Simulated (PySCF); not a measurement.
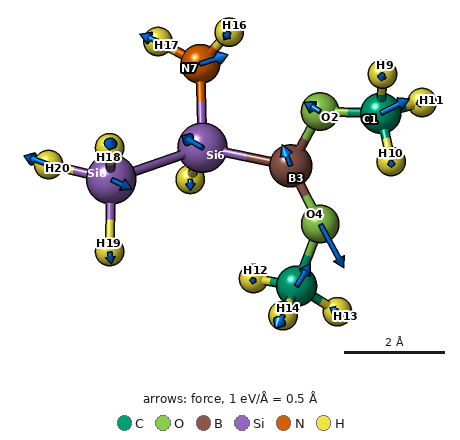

Starting geometry of C$_{2}$H$_{12}$BNO$_{2}$Si$_{2}$ with the computed forces as blue arrows. The picture is a ball-and-stick view, seen at a tilt.

The start comes from GFN2-xTB. Its atoms were then displaced at random by about 0.01 Å.

The calculation used PBE0-D3(BJ)/def2-SVP geometry optimisation, gas phase (PySCF). 

### Is this structure relaxed? If not, where do the atoms go?

It isn't relaxed: the largest force vector, on an O atom, is 2.05 eV/Å. The final displacements have little in common with the starting forces (cosine between the two patterns 0.13). After 12 geometry steps the energy has fallen by 0.275 eV. An H atom moves most after the best rigid fit: 0.39 Å. Largest moves by element: H 0.39 Å, Si 0.20 Å, C 0.19 Å, N 0.13 Å, O 0.13 Å, B 0.06 Å. Among the contacts that change: H–Si 1.437 → 1.499 Å, B–Si 1.978 → 2.034 Å, B–O 1.317 → 1.357 Å, H–Si 1.460 → 1.499 Å. Among the angles between lasting bonds that change: N–Si–H 101.2° → 111.5°, B–Si–Si 115.5° → 109.5°, B–O–C 127.0° → 123.3°. Cost: 3 min on 1 thread of Arm Neoverse V2 (shared host).
